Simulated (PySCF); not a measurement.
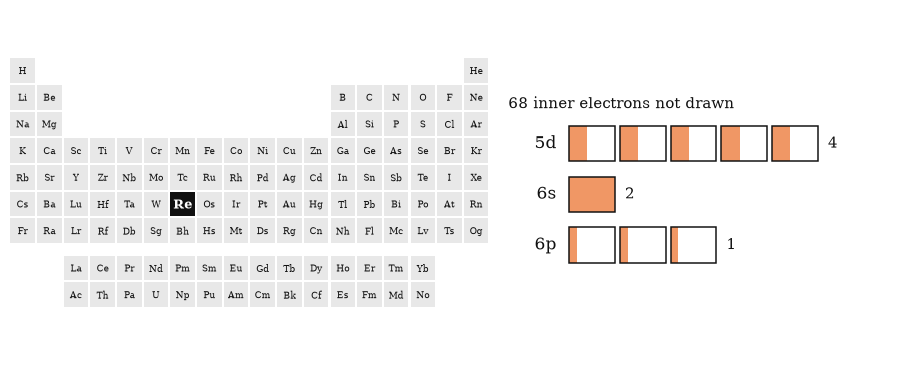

Left, the place of rhenium in the periodic table; right, the outer shells of the nominal configuration: a box for each of the 2l + 1 orbitals, shaded by the share of the shell that is filled, with the electron count at the right.

## Atomic calculation for Re

System: Re, configuration 1s2 2s2 2p6 3s2 3p6 3d10 4s2 4p6 4d10 4f14 5s2 5p6 5d4 6s2 6p1, multiplicity 6.
Method: unrestricted BLYP, x2c-TZVPPall, spin-free X2C-1e, Gaussian nucleus (PySCF).

### Input file
```python
from pyscf import gto, scf, dft, mp, cc
import basis_set_exchange as bse
mol = gto.M(atom="Re 0 0 0", charge=0, spin=5, symmetry="D2h",
            basis=gto.basis.parse(bse.get_basis("x2c-TZVPPall", elements=["Re"], fmt="nwchem")),
            nucmod="G")
mf = dft.UKS(mol, xc="BLYP").sfx2c1e()
mf.irrep_nelec = {'Ag': (11, 10), 'B1g': (3, 2), 'B2g': (3, 2), 'B3g': (3, 2), 'Au': (1, 1), 'B1u': (7, 6), 'B2u': (6, 6), 'B3u': (6, 6)}
mf.kernel()
```

The script is an equivalent of what the driver set up; the driver started from orbitals of its own, so the log can be shorter than this script's would be, and it computed the properties (radii, ⟨L²⟩, response) afterwards. It held the occupations shell by shell, which the script's counts by irreducible representation don't always enforce.

Hardware: 1 CPU thread, shared host.

### Log (extracts)
```
damping factor = 0
level_shift factor = 0
DIIS = <class 'pyscf.scf.diis.CDIIS'>
diis_start_cycle = 1
diis_space = 10
diis_damp = 0
SCF conv_tol = 1e-09
SCF conv_tol_grad = None
number electrons alpha = 40  beta = 35
XC functionals = BLYP
    A. D. Becke.,  Phys. Rev. A 38, 3098 (1988)
    C. Lee, W. Yang, and R. G. Parr.,  Phys. Rev. B 37, 785 (1988)
    B. Miehlich, A. Savin, H. Stoll, and H. Preuss.,  Chem. Phys. Lett. 157, 200 (1989)
cycle= 1 E= -16694.3113171867  delta_E= -0.0346  |g|= 0.327  |ddm|= 0.676
cycle= 2 E= -16694.3080087805  delta_E= 0.00331  |g|= 0.361  |ddm|= 0.297
cycle= 3 E= -16694.3192372384  delta_E= -0.0112  |g|= 0.0176  |ddm|= 0.206
cycle= 4 E= -16694.3193350274  delta_E= -9.78e-05  |g|= 0.0015  |ddm|= 0.0385
cycle= 5 E= -16694.3193306365  delta_E= 4.39e-06  |g|= 0.000895  |ddm|= 0.0138
cycle= 6 E= -16694.3192566178  delta_E= 7.4e-05  |g|= 0.00847  |ddm|= 0.0559
cycle= 7 E= -16694.319322574  delta_E= -6.6e-05  |g|= 0.00125  |ddm|= 0.0536
cycle= 8 E= -16694.3190358263  delta_E= 0.000287  |g|= 0.017  |ddm|= 0.101
cycle= 9 E= -16694.3189796098  delta_E= 5.62e-05  |g|= 0.0202  |ddm|= 0.0303
cycle= 10 E= -16694.3193173165  delta_E= -0.000338  |g|= 0.00128  |ddm|= 0.13
cycle= 11 E= -16694.3193143827  delta_E= 2.93e-06  |g|= 0.00101  |ddm|= 0.0346
cycle= 12 E= -16694.3193147482  delta_E= -3.66e-07  |g|= 0.00112  |ddm|= 0.00485
cycle= 13 E= -16694.3193119331  delta_E= 2.82e-06  |g|= 0.00194  |ddm|= 0.00985
cycle= 14 E= -16694.3193118555  delta_E= 7.75e-08  |g|= 0.00201  |ddm|= 0.00214
cycle= 15 E= -16694.3193123428  delta_E= -4.87e-07  |g|= 0.00191  |ddm|= 0.00148
cycle= 16 E= -16694.3193123506  delta_E= -7.82e-09  |g|= 0.00191  |ddm|= 3.87e-05
cycle= 17 E= -16694.3193154037  delta_E= -3.05e-06  |g|= 0.000816  |ddm|= 0.00705
cycle= 18 E= -16694.3193153256  delta_E= 7.81e-08  |g|= 0.000179  |ddm|= 0.00728
cycle= 19 E= -16694.3193153655  delta_E= -3.99e-08  |g|= 3.18e-05  |ddm|= 0.00111
cycle= 20 E= -16694.3193153666  delta_E= -1.09e-09  |g|= 4.88e-06  |ddm|= 0.000185
cycle= 21 E= -16694.3193153666  delta_E= -3.27e-11  |g|= 3.32e-07  |ddm|= 4.58e-05
converged SCF energy = -16694.3193153666  <S^2> = 8.754723  2S+1 = 6.0015741
```

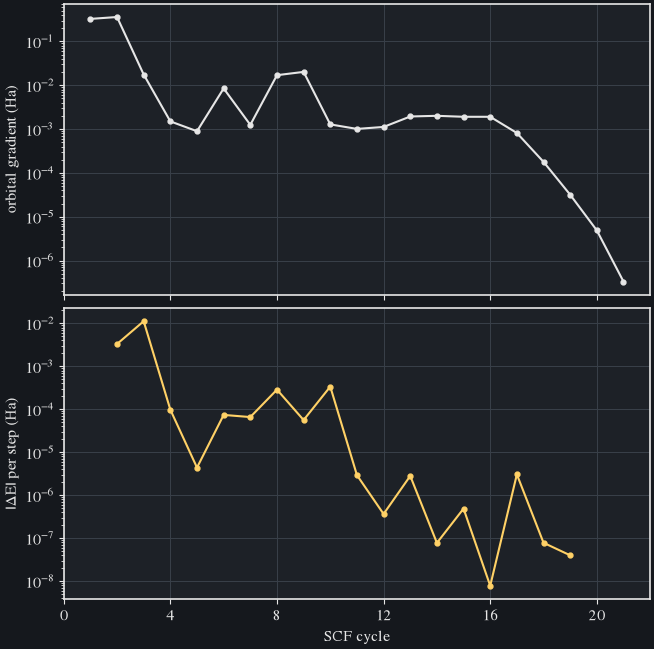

Convergence: orbital gradient and change of the energy from step to step (the smallest changes aren't drawn) against the SCF cycle. The residual falls unevenly and jumps up by a factor of two or more twice on the way down. It goes from 0.33 to 3.3×10⁻⁷ in 21 steps.

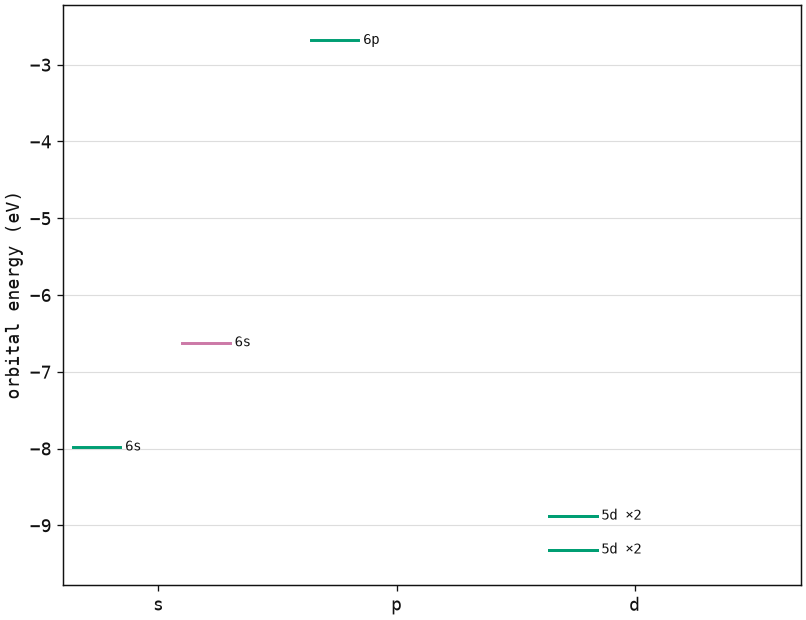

Orbital energies of the mean field, from the top down to −9.32 eV, by angular momentum, α spin at the left of each column and β at the right; ×n counts the orbitals under one label. Empty levels that the record names by l alone aren't drawn. The highest filled orbital is 6p α at −2.68 eV, the lowest empty one d α at −8.92 eV.

### Results in brief

- outcome: converged
- total energy: −16694.3193 hartree
- ⟨S²⟩: 8.755
- ⟨L²⟩: 8.01
- SCF iterations: 21
- CPU time: 14 s (integrals apart)

### Notes

The driver held the occupations shell by shell, and empty d levels lie below the filled 6p. The script shown fixes the counts by irreducible representation only, so by itself it can fall to another configuration. This is not the ground configuration of the species. ⟨L²⟩ departs from that of the intended term, so the determinant mixes terms.
